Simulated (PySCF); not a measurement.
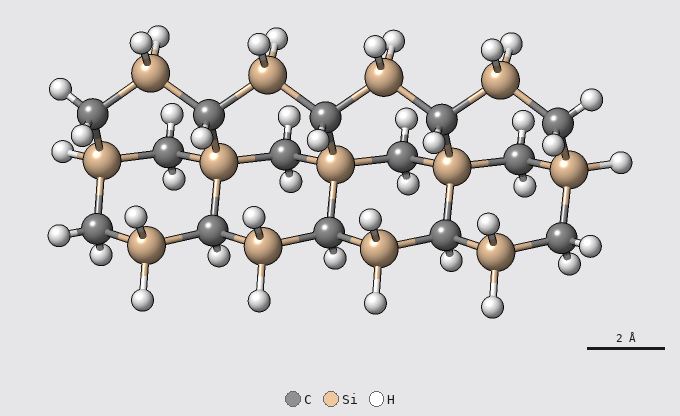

Fig. 1: The structure as given in the input (ball-and-stick view, seen at a tilt). Bond lengths as drawn: C–H 1.09 Å, C–Si 1.89 to 1.91 Å and H–Si 1.47 to 1.48 Å.

## NMR shielding calculation, with input and output: C14H40Si13

System: C14H40Si13.
Method: GIAO KT3/pcSseg-1 NMR shielding, non-relativistic, gas phase (PySCF 2.14.0).

The geometry comes from this level: GFN2-xTB. Figures and captions count atoms from 1; the log counts them from 0 in places.

### Input
```
{"job": {"kind": "nmr", "xc": "KT3", "basis": "pcSseg-1", "pop": false}, "charge": 0, "multiplicity": 1}
C     -4.691637    -1.336052    -1.297751
C     -3.114495    -0.601352     1.306734
Si    -3.118372    -0.505929    -0.603829
C     -6.223883    -0.564920     1.289290
Si    -6.246735    -0.495556    -0.613203
Si    -4.680078    -1.391269     2.024361
C     -3.113572     1.326665    -1.154259
C     -6.214665     1.314177    -1.198011
Si    -4.673309     2.265905    -0.629795
C      4.693000    -1.335779    -1.296407
C      1.565164    -1.347274    -1.308234
C     -1.564258    -1.347337    -1.308589
C      6.223587    -0.564742     1.291937
Si     6.247532    -0.495356    -0.610733
C      3.114644    -0.601627     1.308420
Si     3.119441    -0.506555    -0.602141
Si     4.679677    -1.391475     2.026211
C      0.000201    -0.611631     1.294208
Si     0.000185    -0.516587    -0.613317
Si     1.555657    -1.420675     2.008219
Si    -1.555758    -1.420344     2.007907
C      6.216038     1.314559    -1.195792
C      3.114361     1.326243    -1.153112
C      0.000227     1.316474    -1.153505
Si     4.673997     2.266337    -0.627966
Si     1.553405     2.244298    -0.597697
Si    -1.552961     2.244321    -0.598506
H     -4.691605    -1.287856    -2.384351
H     -4.697307    -2.390646    -1.034306
H     -3.105489     0.432734     1.658270
H     -7.104968    -1.091278     1.648607
H     -6.303222     0.448840     1.677882
H     -7.465184    -1.163959    -1.131672
H     -4.697354    -1.259797     3.493212
H     -4.720793    -2.832606     1.723829
H     -3.105930     1.322028    -2.246851
H     -6.263851     1.331621    -2.285187
H     -7.105739     1.831654    -0.849421
H     -4.681355     3.614573    -1.227125
H     -4.715320     2.450658     0.829827
H      4.693376    -1.287164    -2.382990
H      4.698741    -2.390249    -1.032789
H      1.570025    -1.292715    -2.394738
H      1.568203    -2.403648    -1.051664
H     -1.568809    -1.292954    -2.394936
H     -1.567416    -2.403586    -1.051961
H      7.104908    -1.091002     1.651038
H      6.302829     0.449191     1.680298
H      7.466630    -1.162717    -1.128541
H      3.105459     0.432568     1.659383
H      4.696107    -1.260354     3.494445
H      4.721657    -2.832414     1.725508
H      0.000153     0.422393     1.645172
H      1.552807    -1.307276     3.478600
H      1.566273    -2.861024     1.697655
H     -1.554572    -1.306338     3.478355
H     -1.565268    -2.860978     1.697592
H      6.265086     1.332528    -2.283145
H      7.106487     1.832735    -0.846151
H      3.107503     1.322181    -2.245857
H      0.000978     1.323195    -2.245658
H      4.682844     3.615578    -1.225713
H      4.715326     2.451218     0.832246
H      1.555152     3.603990    -1.171858
H      1.557671     2.413024     0.865919
H     -1.555809     3.603658    -1.172262
H     -1.556912     2.413056     0.864817
```

The first line tells a small driver script what to run in PySCF; the rest is the geometry in Å.

Machine: 4 CPU threads, shared host.

Launched with:
```bash
OMP_NUM_THREADS=4 python <driver script> task.json out
```

### Output
```
start: PBE on a coarse grid of 56847 points
cycle   1  E = -4317.4904372068  dE =  2.477e+00  |g| = 1.663e+00  |ddm| = 8.354e+00
cycle   2  E = -4316.1952555503  dE =  1.295e+00  |g| = 2.659e+00  |ddm| = 4.675e+00
cycle   3  E = -4318.1308875140  dE = -1.936e+00  |g| = 4.139e-01  |ddm| = 3.811e+00
cycle   4  E = -4318.1852588740  dE = -5.437e-02  |g| = 1.145e-01  |ddm| = 9.647e-01
cycle   5  E = -4318.1884075855  dE = -3.149e-03  |g| = 4.412e-02  |ddm| = 2.086e-01
cycle   6  E = -4318.1889154127  dE = -5.078e-04  |g| = 1.577e-02  |ddm| = 7.992e-02
cycle   7  E = -4318.1889893694  dE = -7.396e-05  |g| = 2.856e-03  |ddm| = 2.696e-02
final grid: 459704 points
cycle   8  E = -4360.3060007272  dE = -1.063e-01  |g| = 4.368e-01  |ddm| = 1.120e+00
cycle   9  E = -4360.3127493491  dE = -6.749e-03  |g| = 2.145e-01  |ddm| = 4.225e-01
cycle  10  E = -4360.3158297036  dE = -3.080e-03  |g| = 3.921e-02  |ddm| = 1.889e-01
cycle  11  E = -4360.3162583713  dE = -4.287e-04  |g| = 7.152e-03  |ddm| = 5.405e-02
cycle  12  E = -4360.3162760107  dE = -1.764e-05  |g| = 2.307e-03  |ddm| = 1.676e-02
cycle  13  E = -4360.3162759296  dE =  8.109e-08  |g| = 6.017e-04  |ddm| = 4.779e-03
cycle  14  E = -4360.3162771483  dE = -1.219e-06  |g| = 1.963e-04  |ddm| = 1.190e-03
cycle  15  E = -4360.3162761022  dE =  1.046e-06  |g| = 7.423e-05  |ddm| = 3.895e-04
converged SCF energy = -4360.3162761022

GIAO shielding tensors (ppm)
atom      isotropic    diamagn.    paramagn.     s11        s22        s33       span
  0 C      180.794     260.668     -79.874    175.050    182.966    184.367      9.318
  1 C      191.122     272.190     -81.068    184.251    191.934    197.180     12.929
  2 Si     369.600     889.452    -519.852    362.609    367.761    378.430     15.821
  3 C      191.447     255.438     -63.992    184.627    189.504    200.209     15.582
  4 Si     384.421     880.424    -496.004    358.819    393.992    400.450     41.631
  5 Si     410.199     883.712    -473.513    378.207    402.070    450.321     72.114
  6 C      182.800     269.847     -87.047    177.285    182.131    188.984     11.700
  7 C      185.222     256.014     -70.792    175.174    186.052    194.440     19.266
  8 Si     411.776     884.333    -472.557    372.681    404.058    458.590     85.909
  9 C      180.805     260.669     -79.864    175.071    182.966    184.378      9.307
 10 C      174.012     267.331     -93.319    169.875    170.655    181.507     11.633
 11 C      174.053     267.335     -93.282    169.899    170.717    181.544     11.645
 12 C      191.442     255.421     -63.979    184.598    189.507    200.219     15.622
 13 Si     384.420     880.413    -495.994    358.801    394.024    400.434     41.632
 14 C      191.160     272.196     -81.037    184.310    191.942    197.226     12.916
 15 Si     369.564     889.451    -519.887    362.565    367.730    378.398     15.833
 16 Si     410.287     883.708    -473.420    378.279    402.178    450.405     72.126
 17 C      189.643     275.256     -85.614    180.090    190.540    198.297     18.207
 18 Si     370.096     892.178    -522.083    363.496    370.081    376.710     13.214
 19 Si     409.465     890.641    -481.176    371.705    405.514    451.178     79.473
 20 Si     409.417     890.639    -481.223    371.655    405.479    451.116     79.461
 21 C      185.146     256.074     -70.928    175.088    185.998    194.353     19.265
 22 C      182.728     269.813     -87.085    177.250    182.037    188.898     11.648
 23 C      181.627     272.281     -90.653    174.434    182.941    187.507     13.074
 24 Si     411.650     884.325    -472.675    372.566    403.899    458.486     85.921
 25 Si     411.481     890.772    -479.291    367.290    406.693    460.460     93.170
 26 Si     411.559     890.778    -479.219    367.364    406.761    460.552     93.188
 27 H       32.003      35.417      -3.414     27.985     29.836     38.188     10.203
 28 H       31.643      34.941      -3.298     28.104     29.270     37.556      9.452
 29 H       31.937      42.695     -10.758     29.101     30.575     36.136      7.035
 30 H       31.680      21.788       9.891     25.692     27.886     41.461     15.769
 31 H       31.685      30.485       1.201     27.998     30.106     36.951      8.953
 32 H       26.649      26.042       0.607     23.035     23.375     33.537     10.502
 33 H       27.258      29.276      -2.018     22.260     26.211     33.304     11.044
 34 H       27.637      31.088      -3.451     24.055     26.346     32.511      8.456
 35 H       32.255      40.214      -7.959     27.677     31.265     37.823     10.146
 36 H       31.790      29.521       2.269     27.708     28.707     38.955     11.248
 37 H       31.908      22.972       8.936     26.952     27.930     40.842     13.890
 38 H       27.321      30.370      -3.049     22.000     26.345     33.619     11.619
 39 H       27.605      32.930      -5.325     25.664     26.565     30.586      4.922
 40 H       32.000      35.415      -3.415     27.981     29.833     38.187     10.206
 41 H       31.644      34.935      -3.291     28.104     29.272     37.557      9.453
 42 H       31.913      41.448      -9.535     27.544     31.172     37.022      9.478
 43 H       31.566      41.201      -9.635     28.135     30.349     36.215      8.081
 44 H       31.918      41.453      -9.535     27.549     31.177     37.029      9.480
 45 H       31.569      41.205      -9.636     28.136     30.351     36.221      8.085
 46 H       31.678      21.780       9.898     25.690     27.884     41.459     15.769
 47 H       31.683      30.477       1.206     27.995     30.104     36.949      8.954
 48 H       26.650      26.039       0.611     23.034     23.377     33.538     10.504
 49 H       31.938      42.694     -10.757     29.098     30.572     36.142      7.044
 50 H       27.266      29.278      -2.012     22.265     26.218     33.316     11.051
 51 H       27.642      31.087      -3.445     24.059     26.349     32.517      8.458
 52 H       31.862      45.419     -13.556     28.998     30.982     35.607      6.609
 53 H       27.303      35.186      -7.883     21.660     27.431     32.818     11.158
 54 H       27.701      37.019      -9.318     23.631     27.638     31.835      8.204
 55 H       27.301      35.187      -7.887     21.660     27.428     32.815     11.155
 56 H       27.698      37.016      -9.317     23.627     27.636     31.832      8.205
 57 H       31.783      29.525       2.258     27.703     28.704     38.943     11.240
 58 H       31.902      22.986       8.916     26.951     27.926     40.828     13.878
 59 H       32.248      40.209      -7.961     27.671     31.261     37.813     10.142
 60 H       32.218      42.573     -10.355     27.416     31.658     37.579     10.163
 61 H       27.312      30.360      -3.048     21.994     26.336     33.606     11.611
 62 H       27.597      32.920      -5.323     25.658     26.555     30.577      4.919
 63 H       27.451      36.238      -8.786     21.530     27.641     33.182     11.652
 64 H       27.714      38.879     -11.165     25.396     28.084     29.661      4.264
 65 H       27.457      36.246      -8.789     21.535     27.647     33.190     11.655
 66 H       27.719      38.883     -11.164     25.400     28.089     29.667      4.267
```

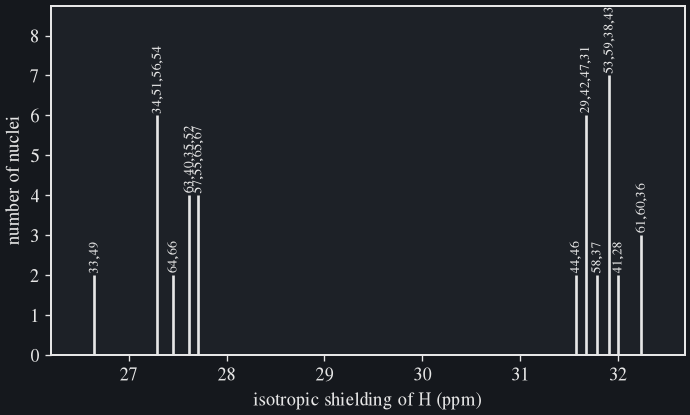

Fig. 2: Isotropic shieldings of the hydrogen nuclei in this fixed geometry, labelled by atom number; shielding grows to the right, so chemical shift grows to the left. The least shielded is H33 (26.6 ppm), the most shielded H36 (32.3 ppm).

### Summary

| quantity | value |
| --- | --- |
| outcome | converged |
| total energy | −4360.316276 hartree |
| HOMO | −5.93 eV |
| LUMO | −0.72 eV |
| dipole moment | 2.70 D |
| isotropic shielding, C | 174.0 to 191.4 ppm |
| isotropic shielding, Si | 369.6 to 411.8 ppm |
| isotropic shielding, H | 26.6 to 32.3 ppm |
| wall time | 32 s (CPU time 1.8 min) |
| peak memory | 2.3 GiB |

Hardware: 4 threads of Intel Xeon 6975P-C. The machine was shared with other jobs.
